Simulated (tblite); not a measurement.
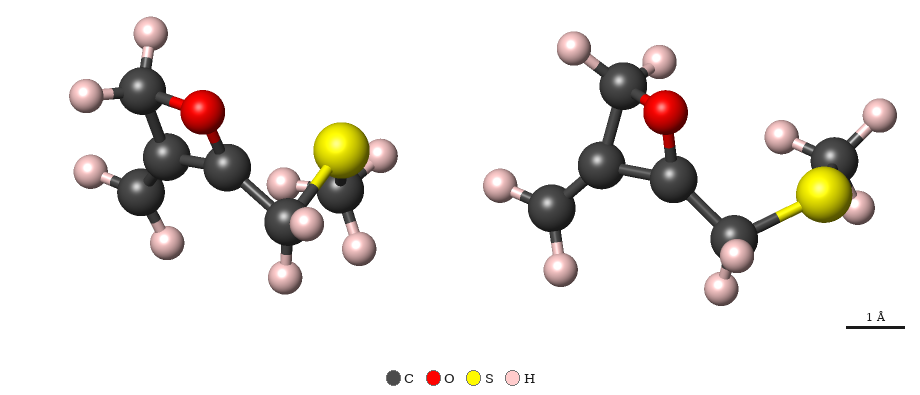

Two geometries of C6H9OS (charge +1), drawn at one scale. One is the start of a relaxation, the other its converged end. A ball-and-stick model, seen at a tilt.

Method: GFN2-xTB geometry optimisation, gas phase in tblite. 

**Which of the two is the end point?**

The left one is the relaxed one. The largest move after the best rigid fit is that of an H atom, 2.57 Å. Largest moves by element: H 2.57 Å, C 1.13 Å, S 0.90 Å, O 0.25 Å. Among the contacts that change: C–S 2.672 → 2.136 Å, C–O 1.402 → 1.453 Å, C–C 1.277 → 1.324 Å, C–H 1.128 → 1.086 Å. Among the angles between lasting bonds that change: C–C–S 108.4° → 80.0°, C–S–C 115.9° → 102.6°, C–C–H 104.5° → 115.3°. Groups turn about C–S by about 155°, C–S by about 30°, C–C by about 30°. Over 171 geometry steps the energy falls by 179.7 kJ/mol. Cost: 2.5 s on 1 thread of Intel(R) Xeon(R) Processor @ 2.70GHz, with other jobs on the host.
